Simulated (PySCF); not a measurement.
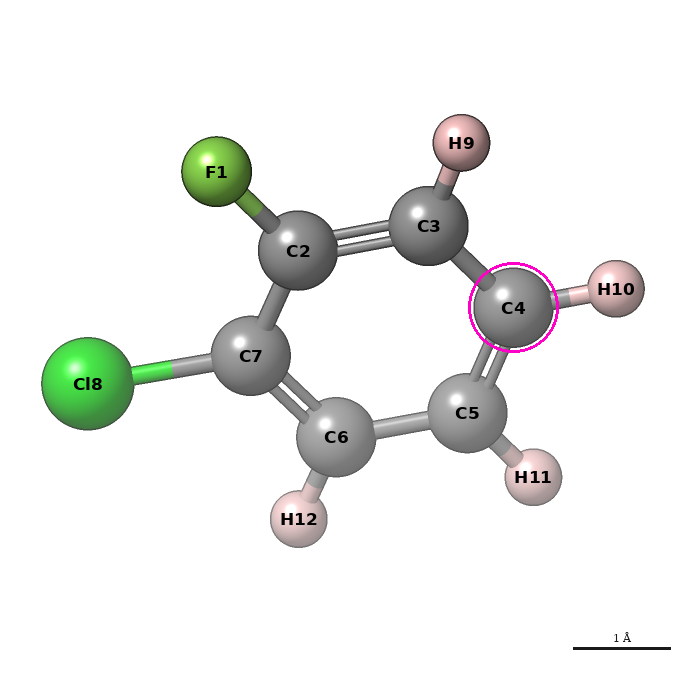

Orthographic view. Depth is shown by fading: the farther an atom, the more it takes the colour of the background. Computed geometry: PBE0-D3(BJ)/def2-TZVP optimisation. No frequency run is at hand to confirm it as a minimum.

> Which atoms are bonded to the circled atom?

The circled atom is C4; it is bonded to C3, C5, H10.

> What is the shortest path along bonds from the circled atom to F1?

C4–C3–C2–F1, 3 bonds; through space the two are 3.60 Å apart.

> Which two atoms are farthest apart in space?

Cl8 and H10, 5.58 Å.

The PBE0-D3(BJ)/def2-TZVP geometry optimisation behind this (12 atoms in its input) needed 6.7 min (wall time) on 2 threads of AMD EPYC, with a peak memory of 1.6 GiB. The host was shared, so the time is rough.
